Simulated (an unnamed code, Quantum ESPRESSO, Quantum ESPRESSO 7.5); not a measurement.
# Band edges of 1T-MgF2, 1 layer under strain

Aim: band edges, gap and stiffness of 1T-MgF2, 1 layer under biaxial strain.

Calculated with Quantum ESPRESSO 7.5; plane-wave DFT, PBE, GBRV ultrasoft pseudopotentials (geometry by the unnamed code with PAW datasets; geometry under PBE).

### 1. The structure

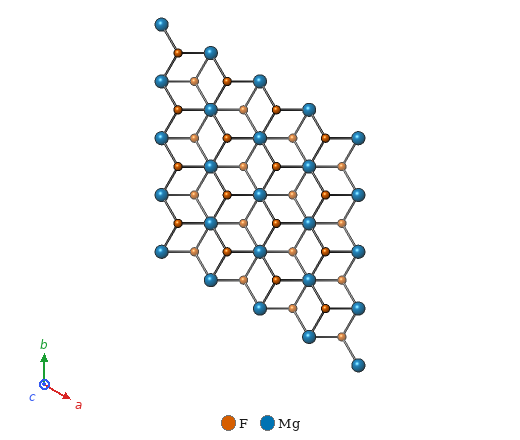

The starting structure, seen from above (fluorine orange, magnesium blue). 4×4×1 cells are drawn. Some periodic images of atoms are drawn too.

The cell holds 3 atoms: 2 F and 1 Mg. Cell: a = 3.100 Å, b = 3.100 Å, c = 16.789 Å, α = 90.0°, β = 90.0°, γ = 120.0°. It derives from MgF2. Vacuum lies along c.

This sheet is a model structure: its symmetry is held, and its stability is not tested here.

### 2. Geometry from the unnamed code

A relaxation in the unnamed code fixes the structure of this slab for the runs on it.

The input, input.yaml:

```yaml
crystal:
  lattice:
    - [3.1, 0.0, 0.0]
    - [-1.55, 2.6846787517, 0.0]
    - [0.0, 0.0, 16.788854382]
  atoms:
    - { symbol: F, position: [0.6666666667, 0.3333333333, 0.446724942] }
    - { symbol: Mg, position: [0.0, 0.0, 0.5] }
    - { symbol: F, position: [0.3333333333, 0.6666666667, 0.553275058] }
kpoints:
  mp_grid: { grid: [12, 12, 1] }
hamiltonian:
  xc: pbe
scf:
  occupations: { method: fermi_dirac, width: 0.05 }
  convergence: { dr2_threshold: 1.0e-08 }
efield:
  axis: 3
  dipole_correction: true
  ramp_position: 0.97
  ramp_width: 0.04
relax:
  f_tol: 0.01
  cell: { fix: [c, alpha, beta] }
output:
  write_potential: true
  write_density: true
  volumetric_format: npy
```

Run with:

```console
> dft run input.yaml --threads 2 --pin off --max-ram 4096MiB --backend cpu --events-out ev --progress --plain --runs-dir out
```

Numbers of over 12 decimals in the logs are rounded to 6 here.

The program printed:

```text
Warning: relax.cell: scf.convergence.dr2_threshold = 1e-8 eV is looser than the 3e-10 eV advised for a relaxation that steers and ends on the stress (1e-10 eV for each atom of the cell: 3). What an SCF threshold leaves in a stress goes as its square root, and in the free energy as the threshold itself, and one threshold admits the most on a small cell: [figures from the program's tests cut] Set scf.convergence.dr2_threshold to 3e-10 eV or tighter. The threshold is an SCF's pass mark: one that does not reach it within its budget of iterations ends unconverged, or closes short of it on a stop that the run arms, and scf.convergence.dr2_threshold's page says what that costs each kind of run
Engine: dft, aarch64-unknown-linux-gnu
Pseudopotentials: kind: paw
Pseudopotential: F, paw, valence charge 7, recommended cutoff 420 eV (normal), F.paw
Pseudopotential: Mg, paw, valence charge 10, recommended cutoff 420 eV (normal), Mg.paw
Functional definition: PBE
  parameter kappa = 0.804
  parameter beta = 0.066725
  exchange = pbe_x(kappa = kappa, mu = beta*pi^2/3)
  correlation = pbe_c(beta = beta)
Crystal: 3 atoms, lattice volume = 139.725 Å³
Basis set: ecut = 420 eV, 2697 PW (Γ), exchange–correlation on 48×48×240 points (8 copies of the dense FFT grid, shifted against one another)
Bands: 16, of which v1, the nominal top of the filled ones, is band 12 counted from 1 (11 counted from 0)
Symmetry: 6 space group operations
k-points: 19 of 144 (time reversal used)
Non-local potential: F, projectors of the file, l = 0: 2, l = 1: 2, l = 2: 1
Non-local potential: Mg, projectors of the file, l = 0: 3, l = 1: 2, l = 2: 1
PAW form: soft (Blöchl's): semilocal exchange-correlation on the pseudo side does not see the compensation charge
PAW one-centre angular grid: F, 110 points (default); XC on 64 Gauss nodes
PAW one-centre angular grid: Mg, 110 points (default); XC on 64 Gauss nodes
Initial density: superposition of atomic densities (neutral atoms: chi_scale 0, normalization atom), corrected by the library's trained network
Initial wavefunctions: pseudopotential atomic-orbital guess
Functional: x = pbe(κ = 0.804, μ = 0.219515), c = pbe(β = 0.066725)
SCF iter   1: F=—  HF=-3545.214023 eV  |F-HF|=—  |Δ(HF+E_count)|=         —  Δρ=7.62e-4  dr2=1.71e-3  ethr=1.77e-3  p=-0.000 e·Å  D=-3.72e-4 V/Å  ΔV_dip=0.01 eV  dr2_dipole=8.53e-8  V_vac-E_F(+/−)=5.42/5.41 eV  ⟨swp⟩=6.5  Hψ=1782  notcnv=0
efield: sawtooth ramp at fractional position 0.9700 (set: `efield.ramp_position`, or a place that a band, a saddle search or an elastic batch's reference lends), width 0.0400; the density the first Hamiltonian is built on has a dipole p = -0.000 e·Å; the dipole correction subtracts the counter field D = -3.72e-4 V/Å, which shifts the + side's vacuum level by +0.01 eV against the − side's; the planar-averaged density in the ramp window peaks in size at 5.0e-5 e/Å³
preconditioner: auto → none  [insulator: Δε(μ)=7.482 eV  Ē_g=17.707 eV  σ=0.050 eV  W_gap=1.00  n_scr=10 (ndim 8)  ℏωp=12.6 eV  f_vac=0.740  D(μ)=0.00/eV (n_scr^D=0)  ε∞_Penn≈1.5]
SCF iter   2: F=—  HF=-3545.214536 eV  |F-HF|=—  |Δ(HF+E_count)|=   5.13e-4  Δρ=4.25e-4  dr2=2.64e-4  ethr=7.15e-6  p=-0.000 e·Å  D=-1.37e-4 V/Å  ΔV_dip=0.00 eV  dr2_dipole=7.48e-9  V_vac-E_F(+/−)=5.58/5.58 eV  ⟨swp⟩=3.5  Hψ=850  notcnv=0
SCF iter   3: F=—  HF=-3545.214496 eV  |F-HF|=—  |Δ(HF+E_count)|=   3.94e-5  Δρ=2.97e-4  dr2=8.62e-5  ethr=1.10e-6  p=-0.000 e·Å  D=-4.44e-5 V/Å  ΔV_dip=0.00 eV  dr2_dipole=1.13e-9  V_vac-E_F(+/−)=5.68/5.68 eV  ⟨swp⟩=2.0  Hψ=501  notcnv=0
SCF iter   4: F=—  HF=-3545.214500 eV  |F-HF|=—  |Δ(HF+E_count)|=   3.39e-6  Δρ=5.29e-5  dr2=4.22e-6  ethr=3.59e-7  p=-0.000 e·Å  D=-1.59e-5 V/Å  ΔV_dip=0.00 eV  dr2_dipole=1.37e-10  V_vac-E_F(+/−)=5.69/5.69 eV  ⟨swp⟩=2.1  Hψ=460  notcnv=0
SCF iter   5: F=—  HF=-3545.214522 eV  |F-HF|=—  |Δ(HF+E_count)|=   2.29e-5  Δρ=9.24e-6  dr2=6.46e-8  ethr=1.76e-8  p=0.000 e·Å  D=1.40e-6 V/Å  ΔV_dip=-0.00 eV  dr2_dipole=7.24e-13  V_vac-E_F(+/−)=5.71/5.71 eV  ⟨swp⟩=2.0  Hψ=481  notcnv=0
SCF iter   6: F=-3545.214523 eV  HF=-3545.214523 eV  |F-HF|=8.70e-10  |Δ(HF+E_count)|=   8.80e-7  Δρ=1.42e-6  dr2=9.37e-10  ethr=4.17e-11  p=0.000 e·Å  D=2.83e-6 V/Å  ΔV_dip=-0.00 eV  dr2_dipole=3.82e-13  V_vac-E_F(+/−)=5.71/5.71 eV  ⟨swp⟩=9.7  Hψ=1997  notcnv=0
SCF 1 converged in 6 iterations: F = -3545.214523 eV  dr2 = 9.37e-10
  greatest PAW one-centre occupation: 1.000 electrons in one spin orbital (limit 2), on the Mg atom at site 1 (counted from 0), in its partial waves of l = 0
relax step   1: F+E_penalty+E_count = -3545.21452334 eV  Δ(F+E_penalty+E_count) = +0.000e0 eV  max|allowed force component| = 5.406e-1 eV/Å  Δτ_max = 0.0000 Å  P = +0.995 GPa  Ω = 139.725 Å³  fix = [c, alpha, beta]  reactions: c +1.096 GPa  (6 SCF iters, accepted)
Crystal: 3 atoms, lattice volume = 138.998 Å³
Initial density: handed on by an earlier stage of this run
Initial wavefunctions: those handed on with the density
iter 1 solved again at ethr=3.24e-5 eV; its pass at ethr=3.10e-3 eV (dr2=7.77e-3 eV) is discarded
SCF iter   1: F=—  HF=-3545.240162 eV  |F-HF|=—  |Δ(HF+E_count)|=         —  Δρ=2.05e-3  dr2=7.81e-3  ethr=3.24e-5  p=0.000 e·Å  D=3.17e-6 V/Å  ΔV_dip=-0.00 eV  dr2_dipole=2.74e-12  V_vac-E_F(+/−)=5.73/5.73 eV  ⟨swp⟩=2.1  Hψ=1776  notcnv=0
efield: sawtooth ramp at fractional position 0.9700 (set: `efield.ramp_position`, or a place that a band, a saddle search or an elastic batch's reference lends), width 0.0400; the density the first Hamiltonian is built on has a dipole p = 0.000 e·Å; the dipole correction subtracts the counter field D = 3.17e-6 V/Å, which shifts the + side's vacuum level by -0.00 eV against the − side's; the planar-averaged density in the ramp window peaks in size at 2.3e-6 e/Å³
preconditioner: auto → none  [insulator: Δε(μ)=7.490 eV  Ē_g=17.713 eV  σ=0.050 eV  W_gap=1.00  n_scr=10 (ndim 8)  ℏωp=12.6 eV  f_vac=0.738  D(μ)=0.00/eV (n_scr^D=0)  ε∞_Penn≈1.5]
SCF iter   2: F=—  HF=-3545.236701 eV  |F-HF|=—  |Δ(HF+E_count)|=   3.46e-3  Δρ=5.77e-4  dr2=3.22e-4  ethr=3.24e-5  p=0.000 e·Å  D=1.83e-6 V/Å  ΔV_dip=-0.00 eV  dr2_dipole=3.91e-13  V_vac-E_F(+/−)=5.84/5.84 eV  ⟨swp⟩=2.0  Hψ=494  notcnv=0
SCF iter   3: F=—  HF=-3545.236610 eV  |F-HF|=—  |Δ(HF+E_count)|=   9.12e-5  Δρ=2.47e-4  dr2=2.62e-5  ethr=1.34e-6  p=0.000 e·Å  D=2.54e-6 V/Å  ΔV_dip=-0.00 eV  dr2_dipole=7.90e-13  V_vac-E_F(+/−)=5.85/5.85 eV  ⟨swp⟩=2.0  Hψ=422  notcnv=0
[...]
SCF iter   4: F=—  HF=-3545.241900 eV  |F-HF|=—  |Δ(HF+E_count)|=   6.68e-6  Δρ=6.74e-5  dr2=1.29e-6  ethr=1.22e-7  p=0.000 e·Å  D=1.65e-6 V/Å  ΔV_dip=-0.00 eV  dr2_dipole=5.89e-17  V_vac-E_F(+/−)=5.93/5.93 eV  ⟨swp⟩=2.0  Hψ=450  notcnv=0
SCF iter   5: F=—  HF=-3545.241915 eV  |F-HF|=—  |Δ(HF+E_count)|=   1.55e-5  Δρ=6.66e-6  dr2=3.22e-8  ethr=5.39e-9  p=0.000 e·Å  D=1.68e-6 V/Å  ΔV_dip=-0.00 eV  dr2_dipole=1.60e-14  V_vac-E_F(+/−)=5.93/5.93 eV  ⟨swp⟩=2.4  Hψ=493  notcnv=0
SCF iter   6: F=-3545.241915 eV  HF=-3545.241915 eV  |F-HF|=3.15e-10  |Δ(HF+E_count)|=   1.26e-8  Δρ=6.79e-7  dr2=2.20e-10  ethr=4.17e-11  p=0.000 e·Å  D=1.53e-6 V/Å  ΔV_dip=-0.00 eV  dr2_dipole=4.51e-14  V_vac-E_F(+/−)=5.93/5.93 eV  ⟨swp⟩=9.3  Hψ=1923  notcnv=0
SCF 3 converged in 6 iterations: F = -3545.241915 eV  dr2 = 2.20e-10
relax step   3: F+E_penalty+E_count = -3545.24191515 eV  Δ(F+E_penalty+E_count) = -5.269e-3 eV  max|allowed force component| = 2.087e-2 eV/Å  Δτ_max = 0.0162 Å  P = +0.139 GPa  Ω = 139.856 Å³  energy of the carried Pulay correction = -1.378e-4 eV  fix = [c, alpha, beta]  reactions: c +0.032 GPa  (6 SCF iters, accepted)
[...]
relax step   4: F+E_penalty+E_count = -3545.24165317 eV  Δ(F+E_penalty+E_count) = +2.620e-4 eV  max|allowed force component| = 2.417e-3 eV/Å  Δτ_max = 0.0005 Å  P = +0.010 GPa  Ω = 140.547 Å³  energy of the carried Pulay correction = -8.657e-4 eV  fix = [c, alpha, beta]  reactions: c -0.025 GPa  (5 SCF iters, accepted)
Initial wavefunctions: pseudopotential atomic-orbital guess (no wavefunctions were taken with the density)
iter 1 solved again at ethr=2.84e-7 eV; its pass at ethr=3.10e-3 eV (dr2=6.82e-5 eV) is discarded
SCF iter   1: F=—  HF=-3545.242498 eV  |F-HF|=—  |Δ(HF+E_count)|=         —  Δρ=3.71e-5  dr2=2.67e-7  ethr=2.84e-7  p=0.000 e·Å  D=1.95e-6 V/Å  ΔV_dip=-0.00 eV  dr2_dipole=2.61e-14  V_vac-E_F(+/−)=5.93/5.93 eV  ⟨swp⟩=4.0  Hψ=2770  notcnv=0
efield: sawtooth ramp at fractional position 0.9700 (set: `efield.ramp_position`, or a place that a band, a saddle search or an elastic batch's reference lends), width 0.0400; the density the first Hamiltonian is built on has a dipole p = 0.000 e·Å; the dipole correction subtracts the counter field D = 1.95e-6 V/Å, which shifts the + side's vacuum level by -0.00 eV against the − side's; the planar-averaged density in the ramp window peaks in size at 1.3e-6 e/Å³
preconditioner: auto → none  [insulator: Δε(μ)=7.439 eV  Ē_g=17.705 eV  σ=0.050 eV  W_gap=1.00  n_scr=10 (ndim 8)  ℏωp=12.5 eV  f_vac=0.737  D(μ)=0.00/eV (n_scr^D=0)  ε∞_Penn≈1.5]
SCF iter   2: F=—  HF=-3545.242539 eV  |F-HF|=—  |Δ(HF+E_count)|=   4.11e-5  Δρ=1.55e-5  dr2=7.42e-8  ethr=1.11e-9  p=0.000 e·Å  D=1.82e-6 V/Å  ΔV_dip=-0.00 eV  dr2_dipole=2.64e-14  V_vac-E_F(+/−)=5.93/5.93 eV  ⟨swp⟩=2.6  Hψ=555  notcnv=0
SCF iter   3: F=—  HF=-3545.242548 eV  |F-HF|=—  |Δ(HF+E_count)|=   9.58e-6  Δρ=7.50e-6  dr2=1.09e-8  ethr=3.09e-10  p=0.000 e·Å  D=1.97e-6 V/Å  ΔV_dip=-0.00 eV  dr2_dipole=9.74e-15  V_vac-E_F(+/−)=5.93/5.93 eV  ⟨swp⟩=2.0  Hψ=418  notcnv=0
iter 4 met the thresholds in force, and the SCF goes on: an eigenvalue changes by 9.43 meV, over its tolerance of 3.16 meV (output.eigenvalues, Limitations)
SCF iter   4: F=-3545.242553 eV  HF=-3545.242553 eV  |F-HF|=9.35e-8  |Δ(HF+E_count)|=   4.28e-6  Δρ=5.50e-7  dr2=1.13e-10  ethr=4.17e-11  p=0.000 e·Å  D=1.90e-6 V/Å  ΔV_dip=-0.00 eV  dr2_dipole=7.69e-16  V_vac-E_F(+/−)=5.93/5.93 eV  ⟨swp⟩=14.1  Hψ=2366  notcnv=0
SCF iter   5: F=-3545.242553 eV  HF=-3545.242553 eV  |F-HF|=4.73e-9  |Δ(HF+E_count)|=   8.88e-8  Δρ=1.05e-7  dr2=5.46e-12  ethr=1.00e-12  p=0.000 e·Å  D=1.93e-6 V/Å  ΔV_dip=-0.00 eV  dr2_dipole=6.19e-15  V_vac-E_F(+/−)=5.93/5.93 eV  ⟨swp⟩=6.3  Hψ=1884  notcnv=0
SCF 5 converged in 5 iterations: F = -3545.242553 eV  dr2 = 5.46e-12
relax step   5: F+E_penalty+E_count = -3545.24255269 eV  Δ(F+E_penalty+E_count) = -8.995e-4 eV  max|allowed force component| = 2.370e-3 eV/Å  Δτ_max = 0.0000 Å  P = +0.024 GPa  Ω = 140.547 Å³  fix = [c, alpha, beta]  reactions: c -0.006 GPa  stress off target by 3.94e-2 GPa on what of the cell is left free  SCF on the basis re-selected at this cell (its energy is not comparable with the rows above)  (5 SCF iters)
basis re-selected at this cell: Δ(F+E_penalty+E_count) = -8.995e-4 eV, ΔP = +0.014 GPa vs the last step (what re-selecting the basis moved, of the pressure what is left beyond the Pulay correction that the steps carried, after the strain that the cell walked since its last selection, with what the two solves' SCF thresholds leave and, on support functions, any second-order correction that the steps lacked; it is no m [...]
WARN: The output density's exchange-correlation potential varies sharply where the density is thin. Do not read a vacuum level from v_tot or v_xc, or from such a field of the output density. On a cell that repeats whose density bears no net charge and no dipole along the vacuum's axis use v_es (v_loc + v_h of the components); under efield.dipole_correction with no amplitude use v_es + v_field, which holds any externa [...]
SCF converged after 5 iterations
an eigenvalue changed by more than its tolerance at an iteration that met the thresholds in force, so the SCF went on 1 time: the last check found none over its tolerance
Free energy (F): -3545.242553 eV
Harris-Foulkes:  -3545.242553 eV  (|F-HF|=4.73e-9)
Internal energy: -3545.242553 eV  (E = F + TS)
E sigma→0 (E₀):  -3545.242553 eV
Fermi energy:    -3.160770 eV
Dipole field:    D = 0.000002 V/Å  (p = 0.000001 e·Å, saw-weighted, corrected)
Work function:   Φ+ = 5.9296 eV   Φ− = 5.9297 eV
Levels:          The Fermi level and band energies are counted from a zero that moves with the ramp; work functions are not
--- Per-component energies (eV) ---
  E_band       = -627.221081
  E_kinetic    = 492.417132
  E_local      = -14547.326819  (includes V_loc(G=0)·N_el)
  E_nonlocal   = 241.636281
  E_hartree    = 6795.127320
  E_xc         = -190.099646
  E_vxc        = -243.890530  (∫ρ·V_xc dr)
  E_paw        = -693.730282  (= ΣΔE_a)
  E_vpaw       = -160.315942  (= ΣTr[D̂ρ^β])
  E_aug_tail   = 0.004185  (compensation charges beyond the density's cutoff)
  E_efield     = 0.000000  (sawtooth field / dipole correction)
  E_vefield    = -0.000007  (∫n·V_field dr)
  E_ewald      = 4356.729277
  E_smearing   = -0.000000  (= −TS)
  E_closure    = 0.000000  (closes the sum)
  Σ components = -3545.242553   (vs F -3545.242553, Δ=0.00e0)
--- Forces (eV/Å), atoms counted from 1 ---
  atom   1  F      0.00000000     0.00000000     0.00236995
  atom   2  Mg     0.00000000    -0.00000000    -0.00000174
  atom   3  F      0.00000000     0.00000000    -0.00236831
  max |Σ_I F_I| component: 9.04e-8 eV/Å
--- Stress (GPa, compression-positive) ---
        0.039357       0.000000       0.000000
        0.000000       0.039357       0.000000
        0.000000       0.000000      -0.006167
  P = ⅓ Tr σ = 0.0242 GPa (0.242 kbar)
--- Band table (eV; the first three rows and the last of 19) ---
  k-point 0: bands = [... 8 lower, -8.0057, -7.3659, -7.3659, -7.2120, 0.4650, 2.0160, 2.7832, 3.8256]
  k-point 1: bands = [... 8 lower, -8.0307, -7.4679, -7.3782, -7.1329, 0.6971, 2.1554, 2.9307, 3.9788]
  k-point 2: bands = [... 8 lower, -8.0970, -7.6775, -7.4123, -7.0212, 1.3307, 2.5681, 3.3715, 4.4283]
  k-point 18: bands = [... 8 lower, -9.1205, -8.0113, -7.2325, -7.2325, 6.5345, 7.1172, 7.1172, 7.3853]
--- Relaxed structure (4 steps of the walk, 4 accepted, 1 SCFs on fresh bases) ---
  F+E_penalty+E_count = -3545.24255269 eV   max|allowed force component| = 2.370e-3 eV/Å   (the final SCF, on the basis selected at the relaxed cell)
  cell:  # Å, volume = 140.5468 Å³
    - [3.109100, 0.0, 0]
    - [-1.554550, 2.692559, 0]
    - [0, 0, 16.788854382]
  atoms:
    - { symbol: F, position: [0.666667, 0.333333, 0.443852] }
    - { symbol: Mg, position: [0, 0, 0.500000] }
    - { symbol: F, position: [0.333333, 0.666667, 0.556148] }
```

The job ended after 7 s (2 threads of Arm Neoverse V2, shared host; peak memory 0.39 GiB).

The steps of the relaxation:

```csv
step,energy less that of the first step (eV),largest force component (eV/Å),pressure (GPa),volume (Å³)
1,0.0000,0.5406,1.00,139.73
2,-0.0221,0.2259,0.59,139.00
3,-0.0274,0.0209,0.14,139.86
4,-0.0271,0.0024,0.01,140.55
5*,-0.0280,0.0024,0.02,140.55
```

Relaxation steps marked * repeat the geometry before them on a plane-wave basis chosen anew for their cell, so energy and pressure can jump there.

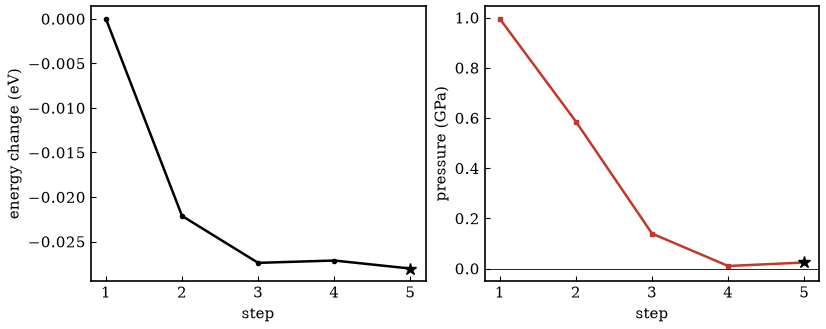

Energy and pressure along the relaxation. Stars mark steps on a basis chosen anew.

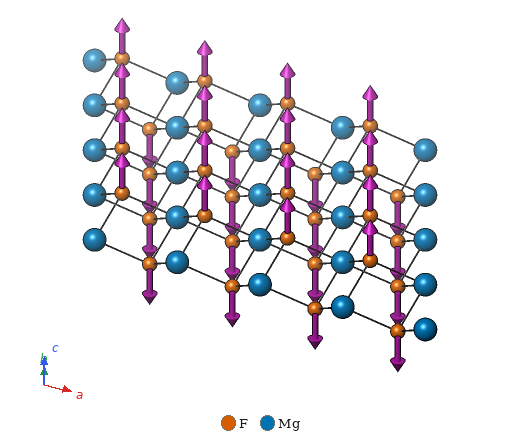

Displacements in the relaxation, exaggerated, measured against the changing cell; the longest in the cell stands for 0.05 Å. 4×4×1 cells are drawn. Some periodic images of atoms are drawn too.

```csv
cell as run,before,after,change
a (Å),3.100,3.109,+0.3 %
b (Å),3.100,3.109,+0.3 %
```

The atoms that moved most (Å, along periodic axes as changes of fractional coordinates times the final cell, across vacuum about the mean position):

```csv
atom,dx,dy,dz,length
F3,0.000,0.000,0.048,0.048
F1,0.000,0.000,-0.048,0.048
```

The relaxed structure:

```xyz
3
Lattice="3.1091 0.0000 0.0000 -1.5545 2.6926 0.0000 0.0000 0.0000 16.7889" Properties=species:S:1:pos:R:3
F     1.5545    0.8975    7.4518
Mg    0.0000    0.0000    8.3944
F     0.0000    1.7950    9.3371
```

Read from the output:

| Item | Value |
| --- | --- |
| free energy | -3545.2426 eV |
| Fermi energy | -3.161 eV |
| gap by band count | 7.439 eV |
| symmetry operations | 6 |
| dipole along the normal | 1.40e-6 e·Å |
| vacuum level at the upper face over a Fermi level inside the gap | 5.930 eV |
| vacuum level at the lower face over a Fermi level inside the gap | 5.930 eV |

[end of part 1 of 2]

[Logs are printed without paths, hosts, clocks, repeated set-up lines and the standing remarks that a program may print on its own settings, such as how far it seeks lower states.]

[Hosts, paths, dates, database ids (printed as entryN), source tags and the programs' standing remarks are cut or masked in the printed files.]

[Maps of the electrostatic potential energy from the unnamed code leave out the sawtooth potential of an applied field or a dipole correction, so their vacuum need not be flat; planar profiles and work functions include it.]
